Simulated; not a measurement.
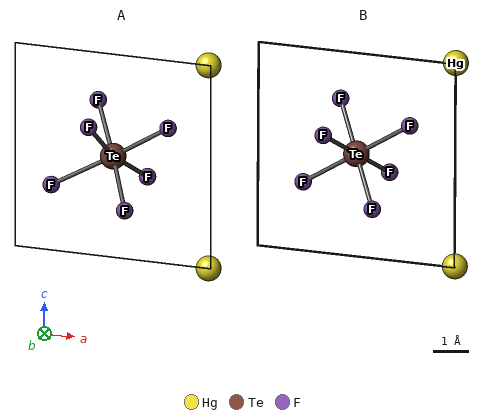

Two geometries of crystalline HgTeF$_{6}$ (built on the KCrF6-148 type type), drawn at one scale. One is the start of a relaxation, the other its converged end. The picture is a ball-and-stick view of the cell of the calculation, reduced to other axes, seen along the b axis. Lengths and directions refer to the drawn axes.

Computed with an electronic-structure code, DFT, PBEsol, plane waves, PAW. Settings: plane-wave cutoff 420 eV; k-point mesh 4 × 4 × 4; occupations fermi dirac; smearing width 0.05 eV; no spin polarisation; cell and atoms relaxed; force threshold 0.01 eV/Å; at most 120 steps.

Which of the two is the end point?

Structure B is the relaxed one. Case: shaken. Over 12 accepted moves (14 points after the start) the energy falls by 128 meV per atom. The largest force component goes from 4.4 to 0.0072 eV/Å. The pressure goes from −2.72 to 0.00 GPa. At 2 points the geometry stayed and the basis and grid were re-selected for the new cell (energy shift of 0.8 meV per atom at most each time). The largest move relative to the cell is that of an F atom, 0.37 Å along [−2 −1 −2]. Largest moves by element: F 0.37 Å, Hg 0.07 Å, Te 0.04 Å. The volume changes by +1.5 %, with a 5.676 → 5.704 Å (+0.5 %), b 5.711 → 5.742 Å (+0.5 %), c 5.834 → 5.842 Å (+0.2 %), α 95.2° → 94.8°, β 96.1° → 95.5°, γ 96.3° → 95.8°. Near-neighbour distances that change, for instance: F–Te 2.058 → 1.854 Å, F–Te 1.983 → 1.854 Å, F–Te 1.745 → 1.854 Å, F–Te 1.946 → 1.854 Å. Among the angles between lasting bonds that change: F–Te–F 168.4° → 180.0°, F–Te–F 82.1° → 90.0°, F–Te–F 97.8° → 90.0°. The space group (tolerance 0.01 Å) goes from P1 (No. 1) to P-1 (No. 2). The run took 62 s on 4 threads of Intel(R) Xeon(R) Platinum 8488C (Sapphire Rapids), on a shared host, peak memory 0.69 GiB.

Limits of the set-up: layers or molecules are held without a dispersion correction, so their spacing is unreliable.
